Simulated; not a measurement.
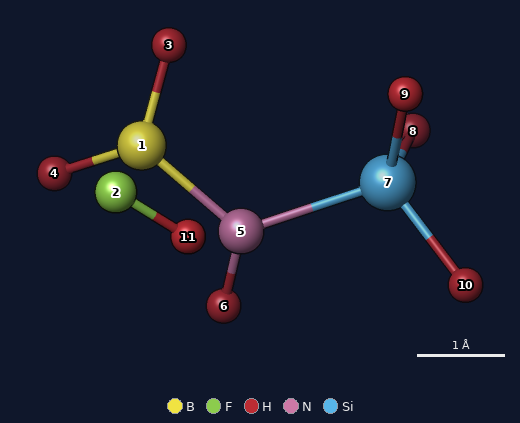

**Figure 1.** The starting structure (ball-and-stick view, seen at a tilt; atoms are numbered from 1 in the order of the input). Bond lengths as drawn: B–H 1.21 Å, B–N 1.52 Å, F–H 1.07 Å, H–N 1.03 Å, H–Si 1.50 to 1.51 Å and N–Si 1.80 Å.

# Molecular dynamics, with input and output: BSiNH7F (part 1 of 3)

System: BSiNH7F.
Method: RKS PBE-D4/cc-pVDZ.

It belongs to a series of runs on one base structure; here: dynamics from the highest image of the converged band. Figures and captions count atoms from 1; the log counts them from 0 in places.

### The input
```yaml
crystal:
  periodic: [false, false, false]
  atoms:
    - { symbol: B, position_ang: [0.156925, -0.569248, -0.048745] }
    - { symbol: F, position_ang: [-0.656814, 0.686712, 0.979588] }
    - { symbol: H, position_ang: [1.298241, -0.16267, -0.124485] }
    - { symbol: H, position_ang: [-0.557037, -0.651569, -1.025839] }
    - { symbol: "N", position_ang: [-0.112929, -1.56179, 1.072709] }
    - { symbol: H, position_ang: [-0.897204, -2.201793, 0.894621] }
    - { symbol: Si, position_ang: [1.23763, -2.276856, 2.016494] }
    - { symbol: H, position_ang: [2.058351, -3.229692, 1.183662] }
    - { symbol: H, position_ang: [2.092569, -1.137994, 2.49459] }
    - { symbol: H, position_ang: [0.644409, -3.027799, 3.182356] }
    - { symbol: H, position_ang: [-0.630838, -0.2582, 1.482651] }
basis:
  gaussian: { orbitals: cc-pVDZ }
hamiltonian:
  xc: pbe
  dispersion: d4
md:
  timestep: 0.5
  n_steps: 200
  ensemble: nve
  temperature: 100.0
  initial_velocities: maxwell_boltzmann
  seed: 2689
```

Command:
```bash
dft run input.yaml --threads 2 --pin off --max-ram 3072MiB --backend cpu --events-out ev --progress --plain --runs-dir out
```

### What the program printed
```
Engine: dft, aarch64-unknown-linux-gnu
Functional definition: PBE
  parameter kappa = 0.804
  parameter beta = 0.06672455060314922
  exchange = pbe_x(kappa = kappa, mu = beta*pi^2/3)
  correlation = pbe_c(beta = beta)
1132 factors; their error is unknown
mean field evaluation 1: about -12859.0464 eV, gradient 5.5e1 eV
mean field evaluation 2: about -12842.0549 eV, gradient 9.8e1 eV
mean field evaluation 4: about -12865.4262 eV, gradient 9.2e0 eV
mean field evaluation 8: about -12865.5223 eV, gradient 1.9e-1 eV
mean field evaluation 16: about -12865.5224 eV, gradient 1.9e-5 eV
mean field -12865.52236542 eV, -472.7992263651 hartree, gradient 1.9e-5 eV, S^2 0.000000; 0 other end points of the search recorded, 0 dependent functions left out
the calculation of the forces begins
reference -12865.52240323 eV, -472.7992277544 hartree; 21, 21 occupied and 74, 74 virtual orbitals, 1132 factors
md step     0: t =     0.00 fs  T =   100.0 K  F+E_penalty+E_count = -12865.70924739 eV  E_kin = 0.116334 eV  conserved = -12865.59291339 eV  (26 SCF iters)
these checks for a lower state are left out or cut short: starts, cluster_reference, orbital_swaps, neighbouring_geometries, increment
1132 factors; their error is unknown
mean field -12865.51897707 eV, -472.7991018453 hartree, gradient 1.1e-5 eV, S^2 0.000000; 0 other end points of the search recorded, 0 dependent functions left out
the calculation of the forces begins
reference -12865.51901480 eV, -472.7991032320 hartree; 21, 21 occupied and 74, 74 virtual orbitals, 1132 factors
md step     1: t =     0.50 fs  T =    97.1 K  F+E_penalty+E_count = -12865.70586999 eV  E_kin = 0.112991 eV  conserved = -12865.59287854 eV  (31 SCF iters)
[... from here on the SCF iterations and repeated set-up lines of each step are left out, up to the last step ...]
md step     2: t =     1.00 fs  T =    89.0 K  F+E_penalty+E_count = -12865.69630838 eV  E_kin = 0.103571 eV  conserved = -12865.59273706 eV  (31 SCF iters)
md step     3: t =     1.50 fs  T =    77.6 K  F+E_penalty+E_count = -12865.68284733 eV  E_kin = 0.090314 eV  conserved = -12865.59253289 eV  (31 SCF iters)
md step     4: t =     2.00 fs  T =    65.7 K  F+E_penalty+E_count = -12865.66871840 eV  E_kin = 0.076379 eV  conserved = -12865.59233929 eV  (31 SCF iters)
md step     5: t =     2.50 fs  T =    55.7 K  F+E_penalty+E_count = -12865.65697150 eV  E_kin = 0.064748 eV  conserved = -12865.59222338 eV  (31 SCF iters)
md step     6: t =     3.00 fs  T =    49.2 K  F+E_penalty+E_count = -12865.64944550 eV  E_kin = 0.057234 eV  conserved = -12865.59221196 eV  (31 SCF iters)
md step     7: t =     3.50 fs  T =    46.5 K  F+E_penalty+E_count = -12865.64635418 eV  E_kin = 0.054072 eV  conserved = -12865.59228189 eV  (31 SCF iters)
md step     8: t =     4.00 fs  T =    46.6 K  F+E_penalty+E_count = -12865.64662451 eV  E_kin = 0.054242 eV  conserved = -12865.59238292 eV  (31 SCF iters)
md step     9: t =     4.50 fs  T =    48.3 K  F+E_penalty+E_count = -12865.64866461 eV  E_kin = 0.056196 eV  conserved = -12865.59246860 eV  (31 SCF iters)
md step    10: t =     5.00 fs  T =    50.3 K  F+E_penalty+E_count = -12865.65108650 eV  E_kin = 0.058570 eV  conserved = -12865.59251616 eV  (31 SCF iters)
md step    11: t =     5.50 fs  T =    52.1 K  F+E_penalty+E_count = -12865.65308067 eV  E_kin = 0.060554 eV  conserved = -12865.59252633 eV  (31 SCF iters)
md step    12: t =     6.00 fs  T =    53.2 K  F+E_penalty+E_count = -12865.65442446 eV  E_kin = 0.061911 eV  conserved = -12865.59251307 eV  (31 SCF iters)
md step    13: t =     6.50 fs  T =    54.0 K  F+E_penalty+E_count = -12865.65526948 eV  E_kin = 0.062775 eV  conserved = -12865.59249407 eV  (31 SCF iters)
md step    14: t =     7.00 fs  T =    54.5 K  F+E_penalty+E_count = -12865.65586480 eV  E_kin = 0.063381 eV  conserved = -12865.59248370 eV  (31 SCF iters)
md step    15: t =     7.50 fs  T =    54.9 K  F+E_penalty+E_count = -12865.65632353 eV  E_kin = 0.063833 eV  conserved = -12865.59249066 eV  (31 SCF iters)
md step    16: t =     8.00 fs  T =    55.0 K  F+E_penalty+E_count = -12865.65648602 eV  E_kin = 0.063970 eV  conserved = -12865.59251576 eV  (27 SCF iters)
md step    17: t =     8.50 fs  T =    54.5 K  F+E_penalty+E_count = -12865.65591680 eV  E_kin = 0.063367 eV  conserved = -12865.59255019 eV  (31 SCF iters)
md step    18: t =     9.00 fs  T =    52.9 K  F+E_penalty+E_count = -12865.65405957 eV  E_kin = 0.061485 eV  conserved = -12865.59257465 eV  (31 SCF iters)
md step    19: t =     9.50 fs  T =    49.8 K  F+E_penalty+E_count = -12865.65054716 eV  E_kin = 0.057983 eV  conserved = -12865.59256460 eV  (31 SCF iters)
md step    20: t =    10.00 fs  T =    45.6 K  F+E_penalty+E_count = -12865.64558556 eV  E_kin = 0.053085 eV  conserved = -12865.59250044 eV  (31 SCF iters)
md step    21: t =    10.50 fs  T =    41.1 K  F+E_penalty+E_count = -12865.64023871 eV  E_kin = 0.047855 eV  conserved = -12865.59238331 eV  (31 SCF iters)
md step    22: t =    11.00 fs  T =    37.9 K  F+E_penalty+E_count = -12865.63637931 eV  E_kin = 0.044133 eV  conserved = -12865.59224609 eV  (31 SCF iters)
md step    23: t =    11.50 fs  T =    37.8 K  F+E_penalty+E_count = -12865.63615888 eV  E_kin = 0.044013 eV  conserved = -12865.59214629 eV  (31 SCF iters)
md step    24: t =    12.00 fs  T =    42.1 K  F+E_penalty+E_count = -12865.64112072 eV  E_kin = 0.048983 eV  conserved = -12865.59213743 eV  (31 SCF iters)
md step    25: t =    12.50 fs  T =    50.8 K  F+E_penalty+E_count = -12865.65138893 eV  E_kin = 0.059153 eV  conserved = -12865.59223566 eV  (31 SCF iters)
md step    26: t =    13.00 fs  T =    62.8 K  F+E_penalty+E_count = -12865.66543008 eV  E_kin = 0.073023 eV  conserved = -12865.59240719 eV  (31 SCF iters)
md step    27: t =    13.50 fs  T =    75.6 K  F+E_penalty+E_count = -12865.68056975 eV  E_kin = 0.087982 eV  conserved = -12865.59258818 eV  (31 SCF iters)
md step    28: t =    14.00 fs  T =    87.0 K  F+E_penalty+E_count = -12865.69397297 eV  E_kin = 0.101254 eV  conserved = -12865.59271864 eV  (31 SCF iters)
md step    29: t =    14.50 fs  T =    95.2 K  F+E_penalty+E_count = -12865.70356822 eV  E_kin = 0.110799 eV  conserved = -12865.59276958 eV  (31 SCF iters)
md step    30: t =    15.00 fs  T =    99.5 K  F+E_penalty+E_count = -12865.70852521 eV  E_kin = 0.115781 eV  conserved = -12865.59274420 eV  (31 SCF iters)
md step    31: t =    15.50 fs  T =   100.2 K  F+E_penalty+E_count = -12865.70923248 eV  E_kin = 0.116567 eV  conserved = -12865.59266563 eV  (31 SCF iters)
md step    32: t =    16.00 fs  T =    98.3 K  F+E_penalty+E_count = -12865.70694661 eV  E_kin = 0.114384 eV  conserved = -12865.59256267 eV  (31 SCF iters)
md step    33: t =    16.50 fs  T =    95.3 K  F+E_penalty+E_count = -12865.70333278 eV  E_kin = 0.110872 eV  conserved = -12865.59246090 eV  (31 SCF iters)
md step    34: t =    17.00 fs  T =    92.5 K  F+E_penalty+E_count = -12865.70004512 eV  E_kin = 0.107666 eV  conserved = -12865.59237941 eV  (27 SCF iters)
md step    35: t =    17.50 fs  T =    91.2 K  F+E_penalty+E_count = -12865.69841062 eV  E_kin = 0.106080 eV  conserved = -12865.59233038 eV  (31 SCF iters)
md step    36: t =    18.00 fs  T =    91.9 K  F+E_penalty+E_count = -12865.69923634 eV  E_kin = 0.106920 eV  conserved = -12865.59231675 eV  (31 SCF iters)
md step    37: t =    18.50 fs  T =    94.9 K  F+E_penalty+E_count = -12865.70276601 eV  E_kin = 0.110434 eV  conserved = -12865.59233170 eV  (31 SCF iters)
md step    38: t =    19.00 fs  T =   100.1 K  F+E_penalty+E_count = -12865.70880883 eV  E_kin = 0.116452 eV  conserved = -12865.59235674 eV  (31 SCF iters)
md step    39: t =    19.50 fs  T =   107.2 K  F+E_penalty+E_count = -12865.71704133 eV  E_kin = 0.124674 eV  conserved = -12865.59236744 eV  (31 SCF iters)
md step    40: t =    20.00 fs  T =   116.1 K  F+E_penalty+E_count = -12865.72738409 eV  E_kin = 0.135038 eV  conserved = -12865.59234649 eV  (31 SCF iters)
md step    41: t =    20.50 fs  T =   127.2 K  F+E_penalty+E_count = -12865.74024716 eV  E_kin = 0.147947 eV  conserved = -12865.59230029 eV  (31 SCF iters)
md step    42: t =    21.00 fs  T =   141.1 K  F+E_penalty+E_count = -12865.75641255 eV  E_kin = 0.164149 eV  conserved = -12865.59226310 eV  (31 SCF iters)
md step    43: t =    21.50 fs  T =   158.4 K  F+E_penalty+E_count = -12865.77650158 eV  E_kin = 0.184221 eV  conserved = -12865.59228072 eV  (30 SCF iters)
md step    44: t =    22.00 fs  T =   178.7 K  F+E_penalty+E_count = -12865.80029169 eV  E_kin = 0.207913 eV  conserved = -12865.59237867 eV  (30 SCF iters)
md step    45: t =    22.50 fs  T =   201.0 K  F+E_penalty+E_count = -12865.82635841 eV  E_kin = 0.233820 eV  conserved = -12865.59253837 eV  (29 SCF iters, 3 dispersion substeps)
md step    46: t =    23.00 fs  T =   223.2 K  F+E_penalty+E_count = -12865.85237545 eV  E_kin = 0.259671 eV  conserved = -12865.59270469 eV  (29 SCF iters, 3 dispersion substeps)
md step    47: t =    23.50 fs  T =   243.4 K  F+E_penalty+E_count = -12865.87596683 eV  E_kin = 0.283151 eV  conserved = -12865.59281554 eV  (29 SCF iters, 3 dispersion substeps)
md step    48: t =    24.00 fs  T =   260.3 K  F+E_penalty+E_count = -12865.89567106 eV  E_kin = 0.302842 eV  conserved = -12865.59282906 eV  (29 SCF iters, 3 dispersion substeps)
md step    49: t =    24.50 fs  T =   274.1 K  F+E_penalty+E_count = -12865.91159299 eV  E_kin = 0.318860 eV  conserved = -12865.59273347 eV  (30 SCF iters, 3 dispersion substeps)
md step    50: t =    25.00 fs  T =   286.3 K  F+E_penalty+E_count = -12865.92557140 eV  E_kin = 0.333027 eV  conserved = -12865.59254450 eV  (30 SCF iters, 3 dispersion substeps)
md step    51: t =    25.50 fs  T =   299.6 K  F+E_penalty+E_count = -12865.94088512 eV  E_kin = 0.348581 eV  conserved = -12865.59230387 eV  (30 SCF iters, 3 dispersion substeps)
md step    52: t =    26.00 fs  T =   317.6 K  F+E_penalty+E_count = -12865.96152874 eV  E_kin = 0.369447 eV  conserved = -12865.59208187 eV  (27 SCF iters, 3 dispersion substeps)
md step    53: t =    26.50 fs  T =   343.1 K  F+E_penalty+E_count = -12865.99106320 eV  E_kin = 0.399093 eV  conserved = -12865.59197051 eV  (30 SCF iters, 3 dispersion substeps)
md step    54: t =    27.00 fs  T =   377.5 K  F+E_penalty+E_count = -12866.03121281 eV  E_kin = 0.439165 eV  conserved = -12865.59204784 eV  (30 SCF iters, 3 dispersion substeps)
md step    55: t =    27.50 fs  T =   419.8 K  F+E_penalty+E_count = -12866.08074853 eV  E_kin = 0.488421 eV  conserved = -12865.59232747 eV  (30 SCF iters, 3 dispersion substeps)
md step    56: t =    28.00 fs  T =   466.4 K  F+E_penalty+E_count = -12866.13536779 eV  E_kin = 0.542634 eV  conserved = -12865.59273346 eV  (30 SCF iters, 3 dispersion substeps)
md step    57: t =    28.50 fs  T =   512.1 K  F+E_penalty+E_count = -12866.18889970 eV  E_kin = 0.595771 eV  conserved = -12865.59312844 eV  (30 SCF iters, 3 dispersion substeps)
md step    58: t =    29.00 fs  T =   551.9 K  F+E_penalty+E_count = -12866.23540206 eV  E_kin = 0.642022 eV  conserved = -12865.59337973 eV  (30 SCF iters, 3 dispersion substeps)
md step    59: t =    29.50 fs  T =   582.6 K  F+E_penalty+E_count = -12866.27117934 eV  E_kin = 0.677761 eV  conserved = -12865.59341828 eV  (30 SCF iters, 3 dispersion substeps)
md step    60: t =    30.00 fs  T =   603.9 K  F+E_penalty+E_count = -12866.29583466 eV  E_kin = 0.702572 eV  conserved = -12865.59326226 eV  (30 SCF iters, 3 dispersion substeps)
md step    61: t =    30.50 fs  T =   618.0 K  F+E_penalty+E_count = -12866.31199139 eV  E_kin = 0.718990 eV  conserved = -12865.59300177 eV  (30 SCF iters, 3 dispersion substeps)
md step    62: t =    31.00 fs  T =   628.5 K  F+E_penalty+E_count = -12866.32391274 eV  E_kin = 0.731158 eV  conserved = -12865.59275495 eV  (30 SCF iters, 3 dispersion substeps)
md step    63: t =    31.50 fs  T =   638.7 K  F+E_penalty+E_count = -12866.33568120 eV  E_kin = 0.743065 eV  conserved = -12865.59261611 eV  (30 SCF iters, 3 dispersion substeps)
md step    64: t =    32.00 fs  T =   650.8 K  F+E_penalty+E_count = -12866.34973034 eV  E_kin = 0.757110 eV  conserved = -12865.59262062 eV  (30 SCF iters, 3 dispersion substeps)
md step    65: t =    32.50 fs  T =   664.9 K  F+E_penalty+E_count = -12866.36626243 eV  E_kin = 0.773516 eV  conserved = -12865.59274635 eV  (30 SCF iters, 3 dispersion substeps)
md step    66: t =    33.00 fs  T =   679.6 K  F+E_penalty+E_count = -12866.38355020 eV  E_kin = 0.790607 eV  conserved = -12865.59294316 eV  (30 SCF iters, 3 dispersion substeps)
md step    67: t =    33.50 fs  T =   692.4 K  F+E_penalty+E_count = -12866.39870012 eV  E_kin = 0.805538 eV  conserved = -12865.59316185 eV  (29 SCF iters, 3 dispersion substeps)
md step    68: t =    34.00 fs  T =   700.6 K  F+E_penalty+E_count = -12866.40845121 eV  E_kin = 0.815091 eV  conserved = -12865.59336018 eV  (28 SCF iters, 3 dispersion substeps)
md step    69: t =    34.50 fs  T =   701.8 K  F+E_penalty+E_count = -12866.40990056 eV  E_kin = 0.816411 eV  conserved = -12865.59348910 eV  (28 SCF iters, 3 dispersion substeps)
md step    70: t =    35.00 fs  T =   694.4 K  F+E_penalty+E_count = -12866.40130126 eV  E_kin = 0.807810 eV  conserved = -12865.59349167 eV  (27 SCF iters, 3 dispersion substeps)
md step    71: t =    35.50 fs  T =   678.7 K  F+E_penalty+E_count = -12866.38292519 eV  E_kin = 0.789595 eV  conserved = -12865.59333015 eV  (26 SCF iters, 3 dispersion substeps)
md step    72: t =    36.00 fs  T =   657.2 K  F+E_penalty+E_count = -12866.35753645 eV  E_kin = 0.764492 eV  conserved = -12865.59304426 eV  (28 SCF iters, 3 dispersion substeps)
md step    73: t =    36.50 fs  T =   633.5 K  F+E_penalty+E_count = -12866.32969289 eV  E_kin = 0.736919 eV  conserved = -12865.59277403 eV  (27 SCF iters, 3 dispersion substeps)
md step    74: t =    37.00 fs  T =   611.1 K  F+E_penalty+E_count = -12866.30361066 eV  E_kin = 0.710919 eV  conserved = -12865.59269207 eV  (27 SCF iters, 3 dispersion substeps)
md step    75: t =    37.50 fs  T =   591.2 K  F+E_penalty+E_count = -12866.28064031 eV  E_kin = 0.687774 eV  conserved = -12865.59286659 eV  (27 SCF iters, 3 dispersion substeps)
md step    76: t =    38.00 fs  T =   571.7 K  F+E_penalty+E_count = -12866.25831932 eV  E_kin = 0.665138 eV  conserved = -12865.59318177 eV  (27 SCF iters, 3 dispersion substeps)
md step    77: t =    38.50 fs  T =   549.0 K  F+E_penalty+E_count = -12866.23209560 eV  E_kin = 0.638685 eV  conserved = -12865.59341097 eV  (27 SCF iters, 3 dispersion substeps)
md step    78: t =    39.00 fs  T =   520.3 K  F+E_penalty+E_count = -12866.19867995 eV  E_kin = 0.605306 eV  conserved = -12865.59337439 eV  (27 SCF iters, 3 dispersion substeps)
md step    79: t =    39.50 fs  T =   486.3 K  F+E_penalty+E_count = -12866.15875134 eV  E_kin = 0.565707 eV  conserved = -12865.59304446 eV  (27 SCF iters, 3 dispersion substeps)
md step    80: t =    40.00 fs  T =   451.2 K  F+E_penalty+E_count = -12866.11742707 eV  E_kin = 0.524887 eV  conserved = -12865.59254006 eV  (28 SCF iters, 3 dispersion substeps)
md step    81: t =    40.50 fs  T =   421.6 K  F+E_penalty+E_count = -12866.08251544 eV  E_kin = 0.490470 eV  conserved = -12865.59204556 eV  (28 SCF iters, 3 dispersion substeps)
md step    82: t =    41.00 fs  T =   404.0 K  F+E_penalty+E_count = -12866.06172776 eV  E_kin = 0.470011 eV  conserved = -12865.59171718 eV  (28 SCF iters, 3 dispersion substeps)
md step    83: t =    41.50 fs  T =   402.8 K  F+E_penalty+E_count = -12866.06026455 eV  E_kin = 0.468639 eV  conserved = -12865.59162530 eV  (28 SCF iters, 3 dispersion substeps)
md step    84: t =    42.00 fs  T =   419.4 K  F+E_penalty+E_count = -12866.07967307 eV  E_kin = 0.487920 eV  conserved = -12865.59175305 eV  (28 SCF iters, 3 dispersion substeps)
md step    85: t =    42.50 fs  T =   452.1 K  F+E_penalty+E_count = -12866.11803219 eV  E_kin = 0.525995 eV  conserved = -12865.59203708 eV  (28 SCF iters, 3 dispersion substeps)
md step    86: t =    43.00 fs  T =   497.3 K  F+E_penalty+E_count = -12866.17088815 eV  E_kin = 0.578477 eV  conserved = -12865.59241123 eV  (28 SCF iters, 3 dispersion substeps)
md step    87: t =    43.50 fs  T =   549.7 K  F+E_penalty+E_count = -12866.23229711 eV  E_kin = 0.639474 eV  conserved = -12865.59282309 eV  (29 SCF iters, 3 dispersion substeps)
md step    88: t =    44.00 fs  T =   603.8 K  F+E_penalty+E_count = -12866.29570474 eV  E_kin = 0.702482 eV  conserved = -12865.59322271 eV  (28 SCF iters, 3 dispersion substeps)
md step    89: t =    44.50 fs  T =   654.4 K  F+E_penalty+E_count = -12866.35479649 eV  E_kin = 0.761252 eV  conserved = -12865.59354429 eV  (27 SCF iters, 3 dispersion substeps)
```

Timing: the PBE-D4/cc-pVDZ dynamics run behind this (11 atoms in its input) needed 4.7 min of wall time on 2 threads of Arm Neoverse V2, with a peak memory of 0.13 GiB. The host was shared with other jobs. The program was a development build.
